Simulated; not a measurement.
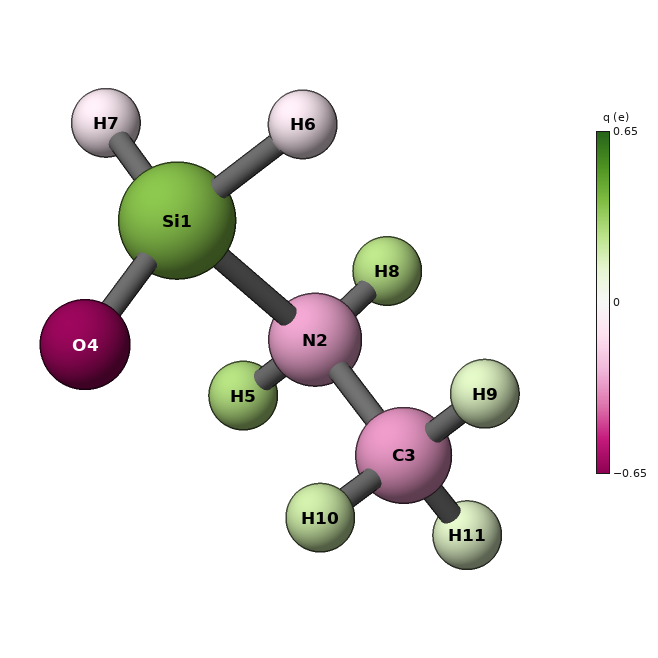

Atoms are coloured by their Mulliken charges. The geometry was computed by an optimisation with PBE0-D4/def2-TZVP. Level of theory: RKS PBE0-D4/def2-TZVP.

List the Mulliken charges.

```
atom  value (e)
 Si1       0.37
  N2      −0.30
  C3      −0.32
  O4      −0.62
  H5       0.27
  H6      −0.08
  H7      −0.08
  H8       0.26
  H9       0.15
 H10       0.20
 H11       0.14
```

Mulliken values depend strongly on the basis set and can even reverse the polarity of a bond.

Time and hardware: the PBE0-D4/def2-TZVP vibrational analysis behind this (11 atoms in its input) took 1.8 min on 4 threads (processor not recorded). The program was a development build.
